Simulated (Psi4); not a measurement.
**Run report: CH4NSi, polarizability calculation**

System: CH4NSi, multiplicity 2.
Method: SVWN-RPA/jun-cc-pV(D+d)Z, UKS (Psi4 1.11).

The geometry comes from this level: GFN2-xTB.

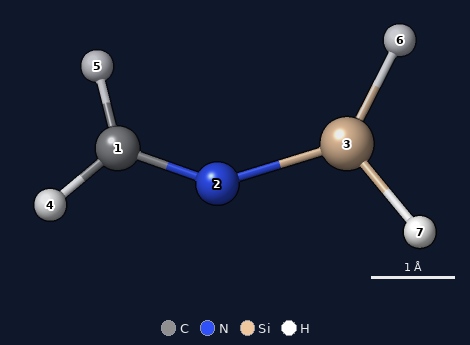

Fig. 1: The structure (ball-and-stick view, seen at a tilt; atoms are numbered from 1 in the order of the input).

## The input (run.py)
```python
import psi4

psi4.set_memory(1600000000)
psi4.set_num_threads(1)
psi4.core.set_output_file('ch4nsi.out', False)

with open('ch4nsi.xyz') as f:
    atoms = ''.join(f.readlines()[2:])
molecule = psi4.geometry('0 2\n' + atoms + 'no_reorient\nno_com')

psi4.set_options({
    'basis': 'jun-cc-pV(D+d)Z',
    'reference': 'uks',
    'scf_type': 'disk_df',
    'dft_pruning_scheme': 'none',
})

E, wfn = psi4.properties("SVWN", properties=['dipole_polarizabilities'], molecule=molecule, return_wfn=True)
print(f'total energy {E:.8f} hartree = {E * 27.211386:.5f} eV')
```

## File ch4nsi.xyz
```
7
CH4NSi
C     -1.243710    -0.210880    -0.669260
N     -0.016440    -0.432190    -0.308170
Si     1.178680     0.190460     0.630130
H     -1.697610    -0.908750    -1.356980
H     -1.844990     0.624540    -0.331550
H      1.258060     1.367600     1.486690
H      2.366000    -0.630770     0.549130
```

Hardware: 1 thread of AMD EPYC (Zen 5), 128 GiB of memory available, shared host.

Command:
```bash
python run.py
```

## Log
```
=> Loading Basis Set <=

    Name: JUN-CC-PV(D+D)Z
    Role: ORBITAL
    Keyword: BASIS

         ---------------------------------------------------------
                                   SCF
                              UKS Reference
                        1 Threads,   1525 MiB Core
         ---------------------------------------------------------

  ==> Geometry <==

    Molecular point group: c1
    Full point group: C1

    Geometry (in Angstrom), charge = 0, multiplicity = 2:

       Center              X                  Y                   Z               Mass
    ------------   -----------------  -----------------  -----------------  -----------------
         C           -1.243710000000    -0.210880000000    -0.669260000000    12.000000000000
         N           -0.016440000000    -0.432190000000    -0.308170000000    14.003074004430
         SI           1.178680000000     0.190460000000     0.630130000000    27.976926534650
         H           -1.697610000000    -0.908750000000    -1.356980000000     1.007825032230
         H           -1.844990000000     0.624540000000    -0.331550000000     1.007825032230
         H            1.258060000000     1.367600000000     1.486690000000     1.007825032230
         H            2.366000000000    -0.630770000000     0.549130000000     1.007825032230

  Running in c1 symmetry.

  Rotational constants: A =      2.12745  B =      0.18113  C =      0.16692 [cm^-1]
  Rotational constants: A =  63779.23281  B =   5430.18007  C =   5004.13866 [MHz]
  Nuclear repulsion =   94.134155473035250

  Charge       = 0
  Multiplicity = 2
  Electrons    = 31
  Nalpha       = 16
  Nbeta        = 15

  ==> Algorithm <==

  SCF Algorithm Type is DISK_DF.
  DIIS enabled.
  MOM disabled.
  Fractional occupation disabled.
  Guess Type is SAD.
  Energy threshold   = 1.00e-06
  Density threshold  = 1.00e-06
  Integral threshold = 1.00e-12

  ==> Primary Basis <==

  Basis Set: JUN-CC-PV(D+D)Z
    Blend: JUN-CC-PV(D+D)Z
    Number of shells: 39
    Number of basis functions: 83
    Number of Cartesian functions: 87
    Spherical Harmonics?: true
    Max angular momentum: 2

  ==> DFT Potential <==

   => LibXC <=

    Version 7.1.2

   => Composite Functional: SVWN <=

    Slater exchange
    Vosko, Wilk & Nusair (VWN5_RPA)

    Deriv               =              1
    GGA                 =          FALSE
    Meta                =          FALSE

    Exchange Hybrid     =          FALSE
    MP2 Hybrid          =          FALSE

   => Exchange Functionals <=

    1.0000         XC_LDA_X

   => Correlation Functionals <=

    1.0000   XC_LDA_C_VWN_RPA

   => LibXC Density Thresholds  <==

    XC_LDA_C_VWN_RPA:  1.00E-15
    XC_LDA_X:  1.00E-15

   => Molecular Quadrature <=

    Radial Scheme          =       TREUTLER
    Pruning Scheme         =           NONE
    Nuclear Scheme         =       TREUTLER

    Blocking Scheme        =         OCTREE
    BS radius alpha        =              1
    Pruning alpha          =              1
    Radial Points          =             75
    Spherical Points       =            302
    Total Points           =         153399
    Total Blocks           =           1213
    Max Points             =            256
    Max Functions          =             83
    Weights Tolerance      =       1.00E-15

   => Loading Basis Set <=

    Name: (JUN-CC-PV(D+D)Z AUX)
    Role: JKFIT
    Keyword: DF_BASIS_SCF

  ==> Integral Setup <==

  ==> DiskDFJK: Density-Fitted J/K Matrices <==

    J tasked:                  Yes
    K tasked:                   No
    wK tasked:                  No
    Integrals threads:           1
    Memory [MiB]:             1060
    Algorithm:                Core
    Integral Cache:           NONE
    Schwarz Cutoff:          1E-12
    Fitting Condition:       1E-10

   => Auxiliary Basis Set <=

  Basis Set: (JUN-CC-PV(D+D)Z AUX)
    Blend: JUN-CC-PVDZ-JKFIT
    Number of shells: 129
    Number of basis functions: 371
    Number of Cartesian functions: 422
    Spherical Harmonics?: true
    Max angular momentum: 3

  Cached 100.0% of DFT collocation blocks in 0.082 [GiB].

  Minimum eigenvalue in the overlap matrix is 7.1729590361E-04.
  Reciprocal condition number of the overlap matrix is 1.0970937562E-04.
    Using symmetric orthogonalization.

  ==> Pre-Iterations <==

  SCF Guess: Superposition of Atomic Densities via on-the-fly atomic UHF (no occupation information).

   -------------------------
    Irrep   Nso     Nmo
   -------------------------
     A         83      83
   -------------------------
    Total      83      83
   -------------------------

  ==> Iterations <==

                           Total Energy        Delta E     RMS |[F,P]|

   @DF-UKS iter SAD:  -382.87570338203415   -3.82876e+02   0.00000e+00
   @DF-UKS iter   1:  -382.64743411362247    2.28269e-01   1.28385e-02 ADIIS/DIIS
   @DF-UKS iter   2:  -375.80649602218904    6.84094e+00   3.16374e-02 ADIIS/DIIS
   @DF-UKS iter   3:  -383.23942161283418   -7.43293e+00   3.93866e-03 ADIIS/DIIS
   @DF-UKS iter   4:  -383.27308826251118   -3.36666e-02   2.01817e-03 ADIIS/DIIS
   @DF-UKS iter   5:  -383.29368394424660   -2.05957e-02   1.36638e-03 ADIIS/DIIS
   @DF-UKS iter   6:  -383.29947085102049   -5.78691e-03   3.86574e-04 ADIIS/DIIS
   @DF-UKS iter   7:  -383.30011532873846   -6.44478e-04   1.39455e-04 ADIIS/DIIS
   @DF-UKS iter   8:  -383.30020964223297   -9.43135e-05   2.07351e-05 DIIS
   @DF-UKS iter   9:  -383.30021132493101   -1.68270e-06   3.76391e-06 DIIS
   @DF-UKS iter  10:  -383.30021138928777   -6.43568e-08   7.60830e-07 DIIS
  Energy and wave function converged.

  ==> Post-Iterations <==

   Electrons on quadrature grid:
      Nalpha   =   15.9999981962 ; deviation = -1.804e-06
      Nbeta    =   14.9999987316 ; deviation = -1.268e-06
      Ntotal   =   30.9999969278 ; deviation = -3.072e-06

   @Spin Contamination Metric:   4.283070636E-03
   @S^2 Expected:                7.500000000E-01
   @S^2 Observed:                7.542830706E-01
   @S   Expected:                5.000000000E-01
   @S   Observed:                5.000000000E-01

    Orbital Energies [Eh]
    ---------------------

    Alpha Occupied:

       1A    -65.160971     2A    -13.882385     3A     -9.849122
       4A     -5.060411     5A     -3.504940     6A     -3.500695
       7A     -3.499216     8A     -0.829526     9A     -0.602782
      10A     -0.499612    11A     -0.434785    12A     -0.412770
      13A     -0.345982    14A     -0.344826    15A     -0.231846
      16A     -0.181909

    Alpha Virtual:

      17A     -0.085405    18A     -0.050285    19A     -0.022407
      20A     -0.000364    21A      0.005560    22A      0.011608
      23A      0.027332    24A      0.033869    25A      0.057280
      26A      0.065682    27A      0.077590    28A      0.106269
      29A      0.121352    30A      0.132276    31A      0.157019
      32A      0.174690    33A      0.196175    34A      0.224436
      35A      0.243971    36A      0.288363    37A      0.318617
      38A      0.320679    39A      0.338107    40A      0.374367
      41A      0.391093    42A      0.439960    43A      0.517704
      44A      0.532916    45A      0.590413    46A      0.609127
      47A      0.617048    48A      0.668093    49A      0.707793
      50A      0.743469    51A      0.837242    52A      0.866300
      53A      0.883746    54A      0.911390    55A      1.024524
      56A      1.104083    57A      1.108314    58A      1.323988
      59A      1.343092    60A      1.372272    61A      1.376389
      62A      1.384467    63A      1.429855    64A      1.552849
      65A      1.579442    66A      1.597336    67A      1.603450
      68A      1.694241    69A      1.811110    70A      1.889799
      71A      1.951663    72A      2.045271    73A      2.179116
      74A      2.211459    75A      2.293126    76A      2.482824
      77A      2.636444    78A      2.677608    79A      2.781893
      80A      2.826357    81A      2.870814    82A      3.007902
      83A      3.110448

    Beta Occupied:

       1A    -65.158792     2A    -13.883915     3A     -9.843381
       4A     -5.057595     5A     -3.498986     6A     -3.498558
       7A     -3.497051     8A     -0.825923     9A     -0.593493
      10A     -0.490838    11A     -0.429288    12A     -0.407444
      13A     -0.340294    14A     -0.336099    15A     -0.231334

    Beta Virtual:

      16A     -0.151258    17A     -0.069384    18A     -0.038913
      19A     -0.016009    20A      0.007804    21A      0.010734
      22A      0.013598    23A      0.035458    24A      0.036468
      25A      0.063069    26A      0.069279    27A      0.083580
      28A      0.110036    29A      0.126497    30A      0.137139
      31A      0.160985    32A      0.178332    33A      0.199988
      34A      0.227748    35A      0.267507    36A      0.293091
      37A      0.328298    38A      0.341273    39A      0.349166
      40A      0.395820    41A      0.401864    42A      0.446588
      43A      0.526425    44A      0.551865    45A      0.595309
      46A      0.615211    47A      0.622639    48A      0.674207
      49A      0.718022    50A      0.749480    51A      0.842395
      52A      0.872026    53A      0.891665    54A      0.916658
      55A      1.030138    56A      1.111700    57A      1.115263
      58A      1.328972    59A      1.344386    60A      1.374564
      61A      1.382126    62A      1.388307    63A      1.436040
      64A      1.555124    65A      1.583157    66A      1.601679
      67A      1.610090    68A      1.702113    69A      1.814317
      70A      1.893693    71A      1.956933    72A      2.049583
      73A      2.185611    74A      2.214584    75A      2.296724
      76A      2.486127    77A      2.639491    78A      2.683468
      79A      2.790947    80A      2.835583    81A      2.878502
      82A      3.011847    83A      3.113926

    Final Occupation by Irrep:
              A
    DOCC [    15 ]
    SOCC [     1 ]
    NA   [    16 ]
    NB   [    15 ]

  @DF-UKS Final Energy:  -383.30021138928777

   => Energetics <=

    Nuclear Repulsion Energy =             94.1341554730352499
    One-Electron Energy =                -715.6000190951996274
    Two-Electron Energy =                 271.4448338515271644
    DFT Exchange-Correlation Energy =     -33.2791816186505116
    Empirical Dispersion Energy =           0.0000000000000000
    VV10 Nonlocal Energy =                  0.0000000000000000
    Total Energy =                       -383.3002113892877674

  UHF NO Occupations:
  HONO-2 :   14  A 1.9994571
  HONO-1 :   15  A 1.9987008
  HONO-0 :   16  A 1.0000000
  LUNO+0 :   17  A 0.0012992
  LUNO+1 :   18  A 0.0005429
  LUNO+2 :   19  A 0.0001111
  LUNO+3 :   20  A 0.0000801

Computation Completed

Properties will be evaluated at   0.000000,   0.000000,   0.000000 [a0]

Properties computed using the SVWN density matrix

 Multipole Moments:

 ------------------------------------------------------------------------------------
     Multipole            Electronic (a.u.)      Nuclear  (a.u.)        Total (a.u.)
 ------------------------------------------------------------------------------------

 L = 1.  Multiply by 2.5417464519 to convert [e a0] to [Debye]
 Dipole X            :        -17.2093897           17.0181932           -0.1911965
 Dipole Y            :          2.6170763           -2.2139086            0.4031676
 Dipole Z            :         -5.4611649            5.6622998            0.2011349
 Magnitude           :                                                    0.4894441

 ------------------------------------------------------------------------------------

         ---------------------------------------------------------
                       CPSCF Linear Response Solver
         ---------------------------------------------------------

   ==> Requested Responses <==

    Dipole polarizabilities

   ==> Coupled-Perturbed UKS Solver <==

    Maxiter             =         100
    Convergence         =   1.000E-06
    Number of equations =           6
   -----------------------------------------------------
     Iter   Residual RMS      Max RMS  Remain  Time [s]
   -----------------------------------------------------
    Guess      3.436e+00    3.799e+00       3         1
        1      1.535e+00    1.683e+00       3         3
        2      4.576e-01    5.003e-01       3         4
        3      1.242e-01    1.405e-01       3         6
        4      4.992e-02    6.181e-02       3         7
        5      1.642e-02    1.726e-02       3         9
        6      3.959e-03    4.808e-03       3        11
        7      1.137e-03    1.391e-03       3        12
        8      3.483e-04    4.015e-04       3        14
        9      9.575e-05    1.019e-04       3        15
       10      2.390e-05    2.688e-05       3        17
       11      6.288e-06    7.142e-06       3        18
       12      1.650e-06    1.937e-06       3        20
       13      3.786e-07    4.532e-07       0        21
   -----------------------------------------------------

    Solver has converged.

   ==> Response Properties <==

    => Dipole polarizabilities <=

              X          Y          Z
    ----- ---------- ---------- ----------
      X     75.66408    7.04207   20.78242
      Y      7.04207   42.63704    6.22136
      Z     20.78242    6.22136   51.13521

	total time  =         26 seconds =       0.43 minutes
```

## Standard output
```
total energy -383.30021139 hartree = -10430.13001 eV
```

## Summary

```csv
quantity,value
outcome,converged
total energy,−383.300211 hartree
basis functions,83
⟨S²⟩,0.754
dipole moment,1.24 D
wall time,28 s
peak memory,0.37 GiB
```

## Remarks

Settings chosen away from the usual ones: dft_pruning_scheme set to none.
